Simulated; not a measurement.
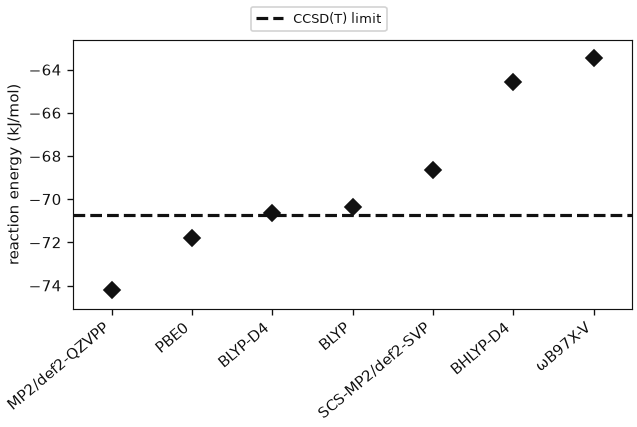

Electronic reaction energy of SiH₂Cl₂ (Cl[SiH2]Cl) + CF₃ (F[C](F)F) [doublet] → SiHCl₂ (Cl[SiH]Cl) [doublet] + CHF₃ (FC(F)F) (SMILES in brackets) at several levels (functionals in def2-TZVPP unless a basis is named), isolated molecules at PBE0-D4 triple-zeta geometries, minima by their frequencies, no zero-point or thermal terms. The line is frozen-core CCSD(T) at the basis limit (MP2 extrapolated from triple and quadruple zeta, plus CCSD(T) less MP2 in a smaller set). No dispersion term is added to PBE0 and BLYP. The distance of MP2/def2-QZVPP and SCS-MP2/def2-SVP to the limit includes basis error.

Q: Which level comes closest to the line (CCSD(T) limit), and which misses most?

A: Closest BLYP-D4 (−70.7 kJ/mol), against −70.7 kJ/mol; farthest ωB97X-V (−63.5 kJ/mol).

Q: What range do the values span, the line included?

A: From −74.2 kJ/mol (MP2/def2-QZVPP) to −63.5 kJ/mol (ωB97X-V).
